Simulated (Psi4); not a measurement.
**Single-point calculation, with input and output: Si₂H₅O₂**

Si₂H₅O₂, multiplicity 2, computed with PBE/def2-SVP, UKS, dispersion D3(BJ) (Psi4 1.11).

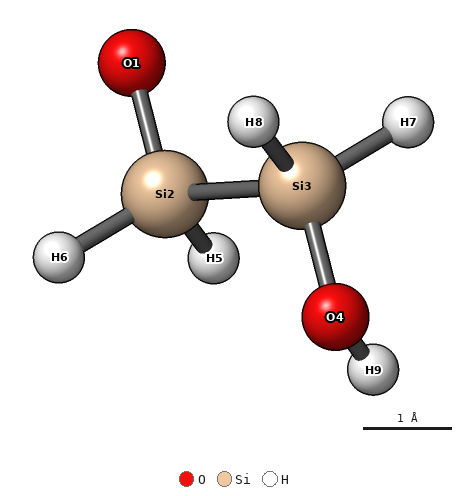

*The structure as given in the input (ball-and-stick view, seen at a tilt; atoms are numbered from 1 in the order of the input).*

Input (run.py):
```python
import psi4

psi4.set_memory('1600 MB')
psi4.set_num_threads(1)
psi4.set_output_file('h5o2si2.out', False)

molecule = psi4.geometry("""
0 2
O     -1.023300     1.887700     1.029000
Si     0.114300     0.686000     0.959700
Si    -0.148600    -0.673600    -0.947700
O      0.987200    -1.877000    -1.014900
H     -0.079100    -0.112900     2.199100
H      1.498300     1.246700     0.986300
H     -1.533500    -1.232000    -0.975500
H      0.047500     0.124300    -2.187300
H      0.975700    -2.534100    -0.318000
symmetry c1
""")

psi4.set_options(dict(basis='def2-SVP', reference='uks'))

result, w = psi4.energy("PBE-D3BJ", molecule=molecule, return_wfn=True)
print('E =', round(result, 9))
for k, v in sorted(psi4.core.scalar_variables().items()):
    print(f'{k:45s} {v:18.10f}')
```

Machine: 1 thread of Intel Xeon (Granite Rapids), 64 GiB of memory available, shared host.

Launch command:
```bash
python run.py
```

The program's output:
```
Psi4 1.11 release

   => Loading Basis Set <=

    Name: DEF2-SVP
    Role: ORBITAL
    Keyword: BASIS

   => PBE-D3(BJ): Empirical Dispersion <=

        s6 =       1.000000
        s8 =       0.787500
        a1 =       0.428900
        a2 =       4.440700

         ---------------------------------------------------------
                                   SCF
                              UKS Reference
                        1 Threads,   1525 MiB Core
         ---------------------------------------------------------

  ==> Geometry <==

    Molecular point group: c1
    Full point group: C1

    Geometry (in Angstrom), charge = 0, multiplicity = 2:

       Center              X                  Y                   Z               Mass
    ------------   -----------------  -----------------  -----------------  -----------------
         O           -1.016621208049     1.909312228756     1.026165713671    15.994914619570
         SI           0.120978791951     0.707612228756     0.956865713671    27.976926534650
         SI          -0.141921208049    -0.651987771244    -0.950534286329    27.976926534650
         O            0.993878791951    -1.855387771244    -1.017734286329    15.994914619570
         H           -0.072421208049    -0.091287771244     2.196265713671     1.007825032230
         H            1.504978791951     1.268312228756     0.983465713671     1.007825032230
         H           -1.526821208049    -1.210387771244    -0.978334286329     1.007825032230
         H            0.054178791951     0.145912228756    -2.190134286329     1.007825032230
         H            0.982378791951    -2.512487771244    -0.320834286329     1.007825032230

  Running in c1 symmetry.

  Rotational constants: A =      0.40941  B =      0.06772  C =      0.06079 [cm^-1]
  Rotational constants: A =  12273.81350  B =   2030.17321  C =   1822.29495 [MHz]
  Nuclear repulsion =  210.582109124631302

  Charge       = 0
  Multiplicity = 2
  Electrons    = 49
  Nalpha       = 25
  Nbeta        = 24

  ==> Algorithm <==

  SCF Algorithm Type is DF.
  DIIS enabled.
  MOM disabled.
  Fractional occupation disabled.
  Guess Type is SAD.
  Energy threshold   = 1.00e-06
  Density threshold  = 1.00e-06
  Integral threshold = 1.00e-12

  ==> Primary Basis <==

  Basis Set: DEF2-SVP
    Blend: DEF2-SVP
    Number of shells: 43
    Number of basis functions: 89
    Number of Cartesian functions: 93
    Spherical Harmonics?: true
    Max angular momentum: 2

  ==> DFT Potential <==

   => LibXC <=

    Version 7.1.2

   => Composite Functional: PBE-D3BJ2B <=

    PBE GGA Exchange-Correlation Functional

    Deriv               =              1
    GGA                 =           TRUE
    Meta                =          FALSE

    Exchange Hybrid     =          FALSE
    MP2 Hybrid          =          FALSE

   => Exchange Functionals <=

    1.0000     XC_GGA_X_PBE

   => Correlation Functionals <=

    1.0000     XC_GGA_C_PBE

   => LibXC Density Thresholds  <==

    XC_GGA_C_PBE:  1.00E-12
    XC_GGA_X_PBE:  1.00E-15

   => Molecular Quadrature <=

    Radial Scheme          =       TREUTLER
    Pruning Scheme         =           NONE
    Nuclear Scheme         =       TREUTLER

    Blocking Scheme        =         OCTREE
    BS radius alpha        =              1
    Pruning alpha          =              1
    Radial Points          =             75
    Spherical Points       =            302
    Total Points           =         194269
    Total Blocks           =           1518
    Max Points             =            256
    Max Functions          =             86
    Weights Tolerance      =       1.00E-15

   => Loading Basis Set <=

    Name: (DEF2-SVP AUX)
    Role: JKFIT
    Keyword: DF_BASIS_SCF

  ==> Integral Setup <==

  DFHelper Memory: AOs need 0.032 GiB; user supplied 0.755 GiB.
  SCF_SUBTYPE=INCORE selected. In-core MEM_DF algorithm will be used.
  Using in-core AOs.

  ==> MemDFJK: Density-Fitted J/K Matrices <==

    J tasked:                   Yes
    K tasked:                    No
    wK tasked:                   No
    Memory [MiB]:               772
    Algorithm:                 Core
    Schwarz Cutoff:           1E-12
    Mask sparsity (%):       4.7216
    Fitting Condition:        1E-10

   => Auxiliary Basis Set <=

  Basis Set: (DEF2-SVP AUX)
    Blend: DEF2-UNIVERSAL-JKFIT
    Number of shells: 156
    Number of basis functions: 500
    Number of Cartesian functions: 596
    Spherical Harmonics?: true
    Max angular momentum: 4

  Cached 100.0% of DFT collocation blocks in 0.363 [GiB].

  Minimum eigenvalue in the overlap matrix is 6.5099165534E-03.
  Reciprocal condition number of the overlap matrix is 1.4614837742E-03.
    Using symmetric orthogonalization.

  ==> Pre-Iterations <==

  SCF Guess: Superposition of Atomic Densities via on-the-fly atomic UHF (no occupation information).

   -------------------------
    Irrep   Nso     Nmo
   -------------------------
     A         89      89
   -------------------------
    Total      89      89
   -------------------------

  ==> Iterations <==

                           Total Energy        Delta E     RMS |[F,P]|

   @DF-UKS iter SAD:  -731.09316637131087   -7.31093e+02   0.00000e+00
   @DF-UKS iter   1:  -731.22108312331875   -1.27917e-01   1.11434e-02 DIIS/ADIIS
   @DF-UKS iter   2:  -723.38418122075723    7.83690e+00   2.99987e-02 DIIS/ADIIS
   @DF-UKS iter   3:  -730.93081338141360   -7.54663e+00   1.23402e-02 DIIS/ADIIS
   @DF-UKS iter   4:  -731.50904717173353   -5.78234e-01   6.35447e-03 DIIS/ADIIS
   @DF-UKS iter   5:  -731.64438479253056   -1.35338e-01   1.26139e-03 DIIS/ADIIS
   @DF-UKS iter   6:  -731.65337591762295   -8.99113e-03   6.91085e-04 DIIS/ADIIS
   @DF-UKS iter   7:  -731.65613879597902   -2.76288e-03   2.56333e-04 DIIS/ADIIS
   @DF-UKS iter   8:  -731.65652270991745   -3.83914e-04   7.60625e-05 DIIS
   @DF-UKS iter   9:  -731.65656912620545   -4.64163e-05   5.62474e-05 DIIS
   @DF-UKS iter  10:  -731.65660234364464   -3.32174e-05   2.95175e-05 DIIS
   @DF-UKS iter  11:  -731.65661363136371   -1.12877e-05   1.75083e-05 DIIS
   @DF-UKS iter  12:  -731.65661678395350   -3.15259e-06   6.59430e-06 DIIS
   @DF-UKS iter  13:  -731.65661722144296   -4.37489e-07   2.32486e-06 DIIS
   @DF-UKS iter  14:  -731.65661726624921   -4.48063e-08   3.51813e-07 DIIS
  Energy and wave function converged.

  ==> Post-Iterations <==

   Electrons on quadrature grid:
      Nalpha   =   24.9999974955 ; deviation = -2.505e-06
      Nbeta    =   23.9999934428 ; deviation = -6.557e-06
      Ntotal   =   48.9999909382 ; deviation = -9.062e-06

   @Spin Contamination Metric:   3.856132078E-03
   @S^2 Expected:                7.500000000E-01
   @S^2 Observed:                7.538561321E-01
   @S   Expected:                5.000000000E-01
   @S   Observed:                5.000000000E-01

    Orbital Energies [Eh]
    ---------------------

    Alpha Occupied:

       1A    -65.448156     2A    -65.414351     3A    -18.793657
       4A    -18.762486     5A     -5.101624     6A     -5.070907
       7A     -3.517603     8A     -3.515925     9A     -3.514323
      10A     -3.486010    11A     -3.485119    12A     -3.483836
      13A     -0.936427    14A     -0.840964    15A     -0.545857
      16A     -0.479079    17A     -0.426929    18A     -0.362750
      19A     -0.351011    20A     -0.330306    21A     -0.326424
      22A     -0.306367    23A     -0.295888    24A     -0.250536
      25A     -0.238438

    Alpha Virtual:

      26A     -0.064251    27A     -0.012180    28A      0.017406
      29A      0.032886    30A      0.039528    31A      0.067603
      32A      0.074637    33A      0.097046    34A      0.181995
      35A      0.244162    36A      0.249638    37A      0.263505
      38A      0.313858    39A      0.326150    40A      0.368186
      41A      0.380594    42A      0.414941    43A      0.437231
      44A      0.442313    45A      0.475803    46A      0.485180
      47A      0.514342    48A      0.516459    49A      0.560675
      50A      0.589772    51A      0.601178    52A      0.766439
      53A      0.780751    54A      0.792083    55A      0.846657
      56A      0.887460    57A      0.937678    58A      0.956137
      59A      0.974595    60A      0.994420    61A      1.013944
      62A      1.081963    63A      1.168406    64A      1.230161
      65A      1.351528    66A      1.378478    67A      1.417614
      68A      1.460798    69A      1.512707    70A      1.541179
      71A      1.565164    72A      1.616243    73A      1.637572
      74A      1.653826    75A      1.936157    76A      1.980209
      77A      2.056992    78A      2.105713    79A      2.147866
      80A      2.525214    81A      2.534423    82A      2.577727
      83A      2.624185    84A      2.670241    85A      2.750132
      86A      2.834379    87A      3.006839    88A      3.042599
      89A      3.553592

    Beta Occupied:

       1A    -65.447615     2A    -65.414440     3A    -18.792262
       4A    -18.746282     5A     -5.100964     6A     -5.071040
       7A     -3.516905     8A     -3.514643     9A     -3.513884
      10A     -3.486067    11A     -3.485310    12A     -3.484051
      13A     -0.933719    14A     -0.803307    15A     -0.542607
      16A     -0.473015    17A     -0.423551    18A     -0.360232
      19A     -0.342718    20A     -0.325787    21A     -0.303443
      22A     -0.297806    23A     -0.272586    24A     -0.223858

    Beta Virtual:

      25A     -0.203022    26A     -0.060087    27A     -0.007270
      28A      0.020228    29A      0.037726    30A      0.042165
      31A      0.070512    32A      0.079311    33A      0.098894
      34A      0.183826    35A      0.247022    36A      0.254176
      37A      0.266472    38A      0.315789    39A      0.330888
      40A      0.370955    41A      0.384875    42A      0.419294
      43A      0.441127    44A      0.445903    45A      0.477097
      46A      0.487862    47A      0.516002    48A      0.517343
      49A      0.564197    50A      0.591066    51A      0.605415
      52A      0.774406    53A      0.783797    54A      0.795077
      55A      0.849287    56A      0.894934    57A      0.941705
      58A      0.960900    59A      1.004978    60A      1.023137
      61A      1.028932    62A      1.084549    63A      1.170958
      64A      1.251975    65A      1.353743    66A      1.381469
      67A      1.422058    68A      1.464940    69A      1.515561
      70A      1.545494    71A      1.571141    72A      1.618498
      73A      1.642873    74A      1.657095    75A      1.940045
      76A      1.984911    77A      2.060213    78A      2.109411
      79A      2.150024    80A      2.582834    81A      2.587479
      82A      2.592798    83A      2.674516    84A      2.680987
      85A      2.753604    86A      2.837651    87A      3.011391
      88A      3.065322    89A      3.555002

    Final Occupation by Irrep:
              A
    DOCC [    24 ]
    SOCC [     1 ]
    NA   [    25 ]
    NB   [    24 ]

  @DF-UKS Final Energy:  -731.65661726624921

   => Energetics <=

    Nuclear Repulsion Energy =            210.5821091246313017
    One-Electron Energy =               -1431.4170460372838534
    Two-Electron Energy =                 549.5632158756839090
    DFT Exchange-Correlation Energy =     -60.3783758941232946
    Empirical Dispersion Energy =          -0.0065203351571640
    VV10 Nonlocal Energy =                  0.0000000000000000
    Total Energy =                       -731.6566172662492136

  UHF NO Occupations:
  HONO-2 :   23  A 1.9997551
  HONO-1 :   24  A 1.9987101
  HONO-0 :   25  A 1.0000000
  LUNO+0 :   26  A 0.0012899
  LUNO+1 :   27  A 0.0002449
  LUNO+2 :   28  A 0.0001940
  LUNO+3 :   29  A 0.0001242

Computation Completed

Properties will be evaluated at   0.000000,   0.000000,   0.000000 [a0]

Properties computed using the SCF density matrix

 Multipole Moments:

 ------------------------------------------------------------------------------------
     Multipole            Electronic (a.u.)      Nuclear  (a.u.)        Total (a.u.)
 ------------------------------------------------------------------------------------

 L = 1.  Multiply by 2.5417464519 to convert [e a0] to [Debye]
 Dipole X            :         -0.4763362            0.8828060            0.4064698
 Dipole Y            :          0.9616214           -2.2483976           -1.2867763
 Dipole Z            :          0.1750855           -0.2900352           -0.1149497
 Magnitude           :                                                    1.3543354

 ------------------------------------------------------------------------------------

	total time  =          9 seconds =       0.15 minutes
```

Standard output:
```
E = -731.656617266
CURRENT ENERGY                                   -731.6566172662
CURRENT REFERENCE ENERGY                         -731.6566172662
DD SOLVATION ENERGY                                 0.0000000000
DFT FUNCTIONAL TOTAL ENERGY                      -731.6500969311
DFT TOTAL ENERGY                                 -731.6566172662
DFT VV10 ENERGY                                     0.0000000000
DFT XC ENERGY                                     -60.3783758941
DISPERSION CORRECTION ENERGY                       -0.0065203352
GRID ELECTRONS ALPHA                               24.9999974955
GRID ELECTRONS BETA                                23.9999934428
GRID ELECTRONS TOTAL                               48.9999909382
NUCLEAR REPULSION ENERGY                          210.5821091246
ONE-ELECTRON ENERGY                             -1431.4170460373
PBE-D3(BJ) DISPERSION CORRECTION ENERGY            -0.0065203352
PCM POLARIZATION ENERGY                             0.0000000000
PE ENERGY                                           0.0000000000
SCF ITERATION ENERGY                             -731.6566172662
SCF ITERATIONS                                     14.0000000000
SCF TOTAL ENERGY                                 -731.6566172662
TWO-ELECTRON ENERGY                               549.5632158757
XC GRID RADIAL POINTS                              75.0000000000
XC GRID SPHERICAL POINTS                          302.0000000000
XC GRID TOTAL POINTS                           194269.0000000000
```

Summary:

```tsv
quantity	value
outcome	converged
total energy	−731.656617 hartree
dispersion energy	−0.006520 hartree
basis functions	89
⟨S²⟩	0.754
dipole moment	3.44 D
wall time	10 s
peak memory	0.63 GiB
```
